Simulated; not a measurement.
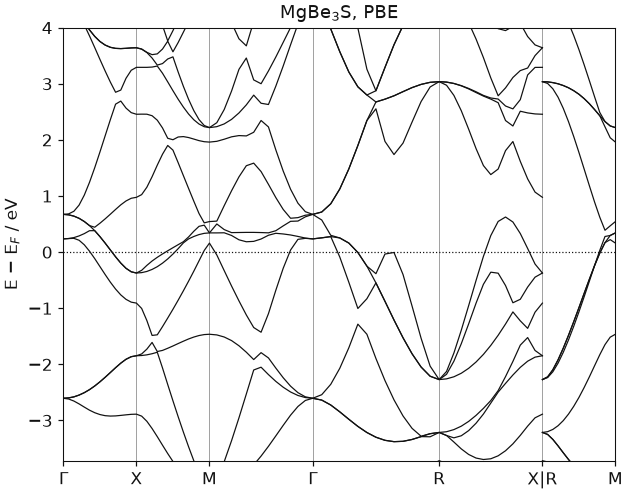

Band structure. Energies are counted from the Fermi level.

Which Bravais lattice do the labels of the path belong to?

Answer. A simple cubic lattice: the path Γ–X–M–Γ–R–X|R–M runs through the special points of its Brillouin zone.

This input was run:

```
crystal:
  lattice:
    - [4.5474580684, 0.0, 0.0]
    - [0.0, 4.5474580684, 0.0]
    - [0.0, 0.0, 4.5474580684]
  atoms:
    - { symbol: Mg, position: [0.5, 0.5, 0.5] }
    - { symbol: Be, position: [0.0, 0.5, 0.5] }
    - { symbol: Be, position: [0.5, 0.0, 0.5] }
    - { symbol: Be, position: [0.5, 0.5, 0.0] }
    - { symbol: S, position: [0.0, 0.0, 0.0] }
basis:
  ecutwfc: 420
kpoints:
  mp_grid: { grid: [8, 8, 8] }
  band_path:
    path:
      - [[0.0, 0.0, 0.0], [0.0, 0.5, 0.0], [0.5, 0.5, 0.0], [0.0, 0.0, 0.0], [0.5, 0.5, 0.5], [0.0, 0.5, 0.0]]
      - [[0.5, 0.5, 0.5], [0.5, 0.5, 0.0]]
    npoints: 14
hamiltonian:
  xc: pbe
scf:
  occupations: { method: gaussian, width: 0.1 }
  n_extra_bands: 12
output:
  forces: true
  stress: true
  eigenvalues: true
  populations: true
  dos: { projected: true, de: 0.02, nscf_kmesh: { grid: [10, 10, 10] } }
  bader: true
  write_density: true
  write_potential: true
  elf: true
  volumetric_format: npy
```

Command:
```bash
dft run input.yaml --threads 1 --pin off --max-ram 2560MiB --backend cpu --events-out ev --progress --plain --runs-dir out
```

Does this material conduct, going by its bands?

Answer. A metal: 3 bands cross the Fermi level along this path.

Which levels at M lie nearest to the Fermi level?

Answer. At M the nearest levels lie 1.46 eV below and 0.16 eV above the Fermi level.

On which lines of the path do bands cross the Fermi level?

Answer. Bands cross the Fermi level on every line of the path.

The structure is an invented one, so it need not be a known or stable phase.

The PBE single point behind this (5 atoms in its input) took 73 s on one thread of Arm Neoverse V2, with a peak memory of 0.37 GiB. The host was shared with other jobs. The program was a development build.
